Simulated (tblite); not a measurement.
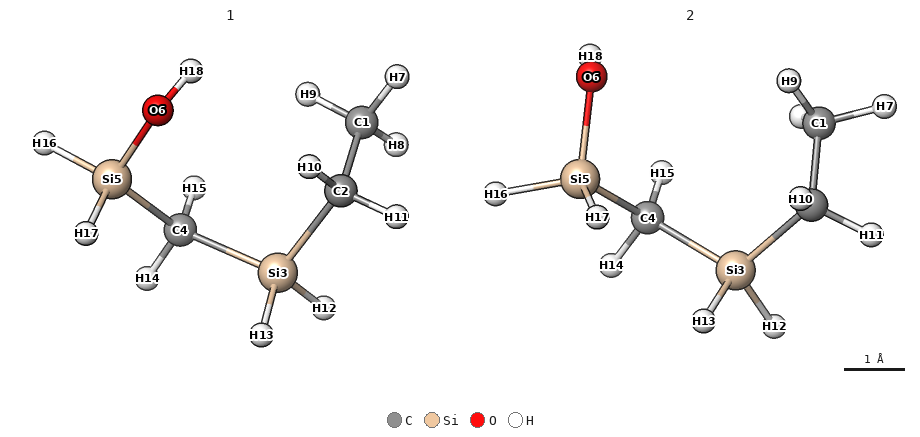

Two geometries of C3H12OSi2, drawn at one scale. One is the start of a relaxation, the other its converged end. The picture is a ball-and-stick view, seen face on.

The calculation used GFN2-xTB geometry optimisation, gas phase (tblite). 

Q: Which geometry has the lower energy?

A: Structure 1 is the relaxed one. The energy falls by 0.742 eV in 229 geometry steps. The largest move after the best rigid fit is that of H18, 1.65 Å. Largest moves by element: H 1.65 Å, O 1.03 Å, C 0.33 Å, Si 0.14 Å. Among the contacts that change: Si5–O6 1.722 → 1.627 Å, C2–Si3 1.851 → 1.906 Å, Si3–C4 1.848 → 1.901 Å, O6–H18 1.002 → 0.953 Å. Among the angles between lasting bonds that change: Si5–O6–H18 106.4° → 122.1°, O6–Si5–H17 110.9° → 101.4°, H8–C1–H9 114.0° → 107.9°. Among other motions, groups turn about C4–Si5 by about 45°, C1–C2 by about 35°, C2–Si3 by about 35°. The run took 2.8 s on 1 thread of Arm Neoverse N1, with other jobs on the host.
